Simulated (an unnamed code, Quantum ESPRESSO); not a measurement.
# O on fcc sites of Ir(111): the work function of the upper face at a withheld member of a series

**Set-up.** Quantum ESPRESSO 7.5, PBE, GBRV ultrasoft. Slabs of 3 layers, covered on the upper face; adsorbates and the top layer relax in a periodic cell, the rest is held (the clean slab relaxes both outer layers); a run under open boundaries (ESM, bc1) gives both vacuum levels. Cells of one to 9 surface sites carry the coverages, on meshes of like density; cold smearing of 0.02 Ry. The slabs take the lattice constants of the bulk relaxed by the same program. The series steps the coverage.

```tsv
coverage	work function of the upper face (eV)
0 ML	5.266
0.1111 ML	5.522
0.1667 ML	5.624
0.25 ML	5.771
0.3333 ML	6.007
0.5 ML	6.060
0.6667 ML	6.372
0.75 ML	6.274
```

**Question.** What is the work function of the upper face at 1 ML?

**Fit.** The rows at 0.6667 ML and 0.75 ML give a slope of (6.274 − (6.372))/(0.75 − (0.6667)) = −1.176, so a straight line gives 5.980 eV. A parabola through these and the row at 0.5 ML gives 4.964 eV.

What the calculation gave: 6.444 eV. The line misses by −0.464 and the parabola by −1.480 eV. The line does better here.

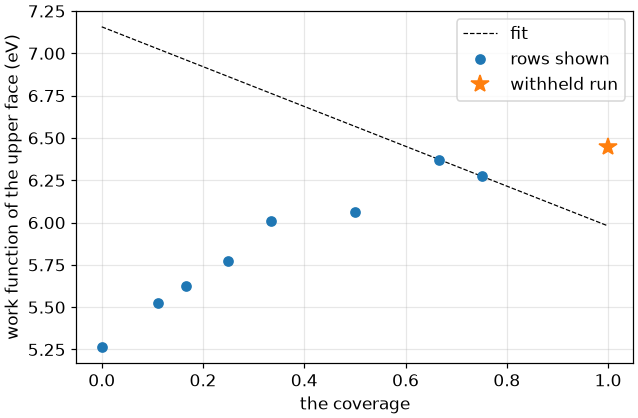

The rows shown, the fit and the withheld run.

**Limits.** Thin slabs, one site and one ordered pattern a coverage; no reconstruction or subsurface sites; meshes differ a little between cells.

Measured cost of this study's runs, whether or not they are used above (Quantum ESPRESSO's pw.x, PBE, 3 to 28 atoms, k-mesh 3×3×1 to 9×9×1, cutoff 40 Ry), all on 16 MPI ranks of Arm Neoverse V2, shared host:

| run | runs | wall time |
| --- | --- | --- |
| relaxation of atoms | 9 | 13 s to 14 min each |
| SCF | 9 | 6.7 s to 7.8 min each |

[Logs are printed without paths, hosts, clocks, repeated set-up lines and the standing remarks that a program may print on its own settings, such as how far it seeks lower states.]
